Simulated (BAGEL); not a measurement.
# triplet C3H4Se at 5 levels

Aim: a comparison of 5 runs (UHF/3-21G, ROHF/6-31G*, UHF/6-31G*, ROHF/cc-pVDZ, UHF/cc-pVDZ) of triplet C3H4Se. 

Program for the calculation: BAGEL 1.2.2.

6 further runs of the same task are left out: 6 that didn't finish.

**1. Starting point**

C3H4Se: 8 atoms, total charge 0, spin state triplet. As SMILES of the parent species, `[Se]=C1CC1`. Geometry: relaxed at PBE0-D4/def2-TZVP. That shape belongs to the parent species and isn't relaxed for this state.

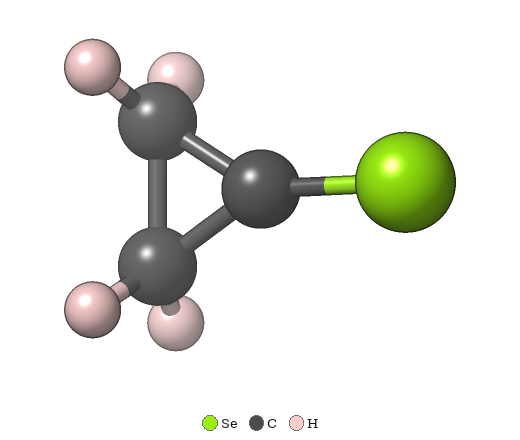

Viewed from a chosen angle; selenium green, carbon dark grey, hydrogen pink.

**2. A single-point energy at UHF/3-21G (density fitting with qzvpp-jkfit) (run 1)**

input.json

```json
{ "bagel": [

{
  "title": "molecule",
  "basis": "3-21g",
  "df_basis": "qzvpp-jkfit",
  "angstrom": true,
  "geometry": [
    { "atom": "Se", "xyz": [   -2.384600,    0.894600,   -0.390100 ] },
    { "atom": "C", "xyz": [   -0.779200,    0.290300,   -0.133000 ] },
    { "atom": "C", "xyz": [    0.570700,    0.525100,    0.361100 ] },
    { "atom": "C", "xyz": [    0.168100,   -0.808700,   -0.260700 ] },
    { "atom": "H", "xyz": [    0.720000,    0.571300,    1.435600 ] },
    { "atom": "H", "xyz": [    1.214500,    1.188900,   -0.208100 ] },
    { "atom": "H", "xyz": [    0.538200,   -1.050900,   -1.252400 ] },
    { "atom": "H", "xyz": [    0.044500,   -1.667700,    0.391900 ] }
  ]
},
{
  "title": "uhf",
  "nopen": 2
},
{
  "title": "print",
  "file": "orbitals.molden",
  "orbitals": true
}

]}
```

Started as:

```sh
$ BAGEL_NUM_THREADS=1 BAGEL input.json > input.out
```

What it wrote:

```text
* using 1 threads per process

  ===============================================================
  ===============================================================

  *** Geometry ***

  { "atom" : "Se", "xyz" : [     -4.506241,      1.690549,     -0.737182 ] },
  { "atom" : "C", "xyz" : [     -1.472475,      0.548587,     -0.251334 ] },
  { "atom" : "C", "xyz" : [      1.078467,      0.992295,      0.682380 ] },
  { "atom" : "C", "xyz" : [      0.317663,     -1.528222,     -0.492652 ] },
  { "atom" : "H", "xyz" : [      1.360603,      1.079601,      2.712891 ] },
  { "atom" : "H", "xyz" : [      2.295072,      2.246695,     -0.393252 ] },
  { "atom" : "H", "xyz" : [      1.017051,     -1.985913,     -2.366693 ] },
  { "atom" : "H", "xyz" : [      0.084093,     -3.151496,      0.740584 ] },

  Number of auxiliary basis functions:      563

  Since a DF basis is specified, we compute 2- and 3-index integrals:
    o Being stored without compression. Storage requirement is 0.015 GB

  Number of basis functions:       57
  Number of electrons      :       56

    * METHOD: MOLECULE                             0.26

  *** Open-shell HF ***

  === Nuclear Repulsion ===
   215.5382727344

      * DIIS with orbital gradients will be used.

  === UHF iteration (3-21g) ===
      0      -2503.56719510          0.02576005           0.13
      1      -2503.62878577          0.00879271           0.12
      2      -2503.64053252          0.00516562           0.12
      3      -2503.64412151          0.00169580           0.12
      4      -2503.64610310          0.00069759           0.12
      5      -2503.64657661          0.00033985           0.12
      6      -2503.64669831          0.00006066           0.12
      7      -2503.64671217          0.00002522           0.12
      8      -2503.64671726          0.00000759           0.12
      9      -2503.64671804          0.00000454           0.12
     10      -2503.64671834          0.00000296           0.12
     11      -2503.64671848          0.00000204           0.12
     12      -2503.64671853          0.00000088           0.12
     13      -2503.64671853          0.00000029           0.12
     14      -2503.64671853          0.00000012           0.12
     15      -2503.64671853          0.00000002           0.12
     16      -2503.64671853          0.00000001           0.12
     17      -2503.64671853          0.00000001           0.12
    * SCF iteration converged.

    * S^2 (UHF) is 2.0151

    * Permanent dipole moment:
           (   -0.348274,     0.130950,    -0.055442) a.u.

    * METHOD: UHF                                  2.33

    * METHOD: PRINT                                0.01

  ===============================================================
```

Wall time 2.7 s (1 thread of Arm Neoverse V1, shared host); peak memory 0.1 GiB.

**3. The energy at ROHF/6-31G(d) (density fitting with qzvpp-jkfit, spherical functions) (run 2)**

calc.json

```json
{ "bagel" : [

{
  "title" : "molecule",
  "basis" : "6-31gs.json",
  "df_basis" : "qzvpp-jkfit",
  "angstrom" : true,
  "geometry" : [
    { "atom" : "Se", "xyz" : [   -2.384600,    0.894600,   -0.390100 ] },
    { "atom" : "C", "xyz" : [   -0.779200,    0.290300,   -0.133000 ] },
    { "atom" : "C", "xyz" : [    0.570700,    0.525100,    0.361100 ] },
    { "atom" : "C", "xyz" : [    0.168100,   -0.808700,   -0.260700 ] },
    { "atom" : "H", "xyz" : [    0.720000,    0.571300,    1.435600 ] },
    { "atom" : "H", "xyz" : [    1.214500,    1.188900,   -0.208100 ] },
    { "atom" : "H", "xyz" : [    0.538200,   -1.050900,   -1.252400 ] },
    { "atom" : "H", "xyz" : [    0.044500,   -1.667700,    0.391900 ] }
  ]
},
{
  "title" : "rohf",
  "nopen" : 2
},
{
  "title" : "print",
  "file" : "orbitals.molden",
  "orbitals" : true
}

]}
```

The basis set 6-31G* is read from a file made from the Basis Set Exchange's data (not shown).

Started as:

```sh
$ BAGEL_NUM_THREADS=1 BAGEL calc.json > calc.out
```

What it wrote:

```text
* using 1 threads per process

  ===============================================================
  ===============================================================

  *** Geometry ***

  { "atom" : "Se", "xyz" : [     -4.506241,      1.690549,     -0.737182 ] },
  { "atom" : "C", "xyz" : [     -1.472475,      0.548587,     -0.251334 ] },
  { "atom" : "C", "xyz" : [      1.078467,      0.992295,      0.682380 ] },
  { "atom" : "C", "xyz" : [      0.317663,     -1.528222,     -0.492652 ] },
  { "atom" : "H", "xyz" : [      1.360603,      1.079601,      2.712891 ] },
  { "atom" : "H", "xyz" : [      2.295072,      2.246695,     -0.393252 ] },
  { "atom" : "H", "xyz" : [      1.017051,     -1.985913,     -2.366693 ] },
  { "atom" : "H", "xyz" : [      0.084093,     -3.151496,      0.740584 ] },

  Number of auxiliary basis functions:      563

  Since a DF basis is specified, we compute 2- and 3-index integrals:
    o Being stored without compression. Storage requirement is 0.030 GB

  Number of basis functions:       82
  Number of electrons      :       56

    * METHOD: MOLECULE                             0.36

  *** Open-shell HF ***

  === Nuclear Repulsion ===
   215.5382727344

      * DIIS with orbital gradients will be used.

  === ROHF iteration (6-31gs.json) ===
      0      -2515.24679439          0.02206314           0.18
      1      -2515.32401841          0.00817535           0.18
      2      -2515.33766047          0.00442849           0.18
      3      -2515.34214854          0.00170828           0.18
      4      -2515.34473816          0.00080855           0.19
      5      -2515.34545793          0.00039290           0.19
      6      -2515.34563889          0.00007541           0.18
      7      -2515.34572782          0.00003549           0.19
      8      -2515.34573775          0.00001864           0.18
      9      -2515.34573906          0.00000604           0.19
     10      -2515.34574230          0.00000146           0.19
     11      -2515.34574390          0.00000050           0.19
     12      -2515.34574411          0.00000014           0.19
     13      -2515.34574416          0.00000005           0.18
     14      -2515.34574416          0.00000002           0.18
     15      -2515.34574417          0.00000001           0.18
    * SCF iteration converged.

    * S^2 (ROHF) is 2.0000

    * Permanent dipole moment:
           (   -0.465092,     0.174970,    -0.074255) a.u.

    * METHOD: ROHF                                 3.20

    * METHOD: PRINT                                0.02

  ===============================================================
```

It took 3.9 s on 1 thread of Arm Neoverse V1, shared host; peak memory 0.14 GiB.

Runs 3 to 4 aren't shown in full; the table further down has their settings and results.

**4. The energy at UHF/cc-pVDZ (density fitting with qzvpp-jkfit) (run 5)**

calc.json

```json
{ "bagel" : [

{
  "title" : "molecule",
  "basis" : "cc-pvdz.json",
  "df_basis" : "qzvpp-jkfit",
  "angstrom" : true,
  "geometry" : [
    { "atom" : "Se", "xyz" : [      -2.384600,       0.894600,      -0.390100 ] },
    { "atom" : "C", "xyz" : [      -0.779200,       0.290300,      -0.133000 ] },
    { "atom" : "C", "xyz" : [       0.570700,       0.525100,       0.361100 ] },
    { "atom" : "C", "xyz" : [       0.168100,      -0.808700,      -0.260700 ] },
    { "atom" : "H", "xyz" : [       0.720000,       0.571300,       1.435600 ] },
    { "atom" : "H", "xyz" : [       1.214500,       1.188900,      -0.208100 ] },
    { "atom" : "H", "xyz" : [       0.538200,      -1.050900,      -1.252400 ] },
    { "atom" : "H", "xyz" : [       0.044500,      -1.667700,       0.391900 ] }
  ]
},

{ "title" : "uhf", "nopen" : 2 },

{ "title" : "print", "file" : "orbitals.molden", "orbitals" : true }

]}
```

The basis set cc-pVDZ is read from a file made from the Basis Set Exchange's data (not shown).

Started as:

```sh
$ BAGEL_NUM_THREADS=1 BAGEL calc.json > calc.out
```

What it wrote:

```text
* using 1 threads per process

  ===============================================================
  ===============================================================

  *** Geometry ***

  { "atom" : "Se", "xyz" : [     -4.506241,      1.690549,     -0.737182 ] },
  { "atom" : "C", "xyz" : [     -1.472475,      0.548587,     -0.251334 ] },
  { "atom" : "C", "xyz" : [      1.078467,      0.992295,      0.682380 ] },
  { "atom" : "C", "xyz" : [      0.317663,     -1.528222,     -0.492652 ] },
  { "atom" : "H", "xyz" : [      1.360603,      1.079601,      2.712891 ] },
  { "atom" : "H", "xyz" : [      2.295072,      2.246695,     -0.393252 ] },
  { "atom" : "H", "xyz" : [      1.017051,     -1.985913,     -2.366693 ] },
  { "atom" : "H", "xyz" : [      0.084093,     -3.151496,      0.740584 ] },

  Number of auxiliary basis functions:      563

  Since a DF basis is specified, we compute 2- and 3-index integrals:
    o Being stored without compression. Storage requirement is 0.036 GB

  Number of basis functions:       89
  Number of electrons      :       56

    * METHOD: MOLECULE                             0.35

  *** Open-shell HF ***

  === Nuclear Repulsion ===
   215.5382727344

      * DIIS with orbital gradients will be used.

  === UHF iteration (cc-pvdz.json) ===
      0      -2515.44693899          0.03012717           0.21
      1      -2515.56456133          0.02053933           0.20
      2      -2515.60475030          0.01396105           0.20
      3      -2515.63238482          0.00174022           0.21
      4      -2515.63501179          0.00093675           0.21
      5      -2515.63586081          0.00046254           0.21
      6      -2515.63635137          0.00011053           0.20
      7      -2515.63638907          0.00004041           0.21
      8      -2515.63639618          0.00001505           0.21
      9      -2515.63639820          0.00000516           0.21
     10      -2515.63639875          0.00000264           0.20
     11      -2515.63639898          0.00000185           0.20
     12      -2515.63639908          0.00000115           0.20
     13      -2515.63639910          0.00000065           0.20
     14      -2515.63639910          0.00000034           0.20
     15      -2515.63639910          0.00000016           0.21
     16      -2515.63639910          0.00000008           0.20
     17      -2515.63639910          0.00000004           0.21
     18      -2515.63639910          0.00000002           0.21
     19      -2515.63639910          0.00000001           0.21
     20      -2515.63639910          0.00000001           0.21
    * SCF iteration converged.

    * S^2 (UHF) is 2.0233

    * Permanent dipole moment:
           (   -0.377106,     0.141846,    -0.060161) a.u.

    * METHOD: UHF                                  4.59

    * METHOD: PRINT                                0.02

  ===============================================================
```

It took 5.1 s on 1 thread of Arm Neoverse V1, shared host; peak memory 0.15 GiB.

**5. Overview of the runs**

| run | level | energy (Eh) | dipole moment (D) | ⟨S²⟩ | wall time |
| --- | --- | --- | --- | --- | --- |
| 1 | UHF/3-21G (density fitting with qzvpp-jkfit) | -2503.646719 | 0.96 | 2.015 | 2.7 s |
| 2 | ROHF/6-31G* (density fitting with qzvpp-jkfit, spherical functions) | -2515.345744 | 1.28 | 2.000 | 3.9 s |
| 3 | UHF/6-31G* (density fitting with qzvpp-jkfit, spherical functions) | -2515.354001 | 1.26 | 2.023 | 4.5 s |
| 4 | ROHF/cc-pVDZ (density fitting with qzvpp-jkfit) | -2515.628055 | 1.05 | 2.000 | 4.8 s |
| 5 | UHF/cc-pVDZ (density fitting with qzvpp-jkfit) | -2515.636399 | 1.04 | 2.023 | 5.1 s |

**6. What came out**

| quantity | value |
| --- | --- |
| run 5: total energy | -2515.63640 Eh |
| run 5: dipole moment | 1.04 D |
| run 5: ⟨S²⟩ | 2.023 |

The dipole moment (its size) runs from 0.96 D (UHF/3-21G) to 1.28 D (ROHF/6-31G*). The two ends differ in method and basis. All runs together took 21 s, the longest 5.1 s.
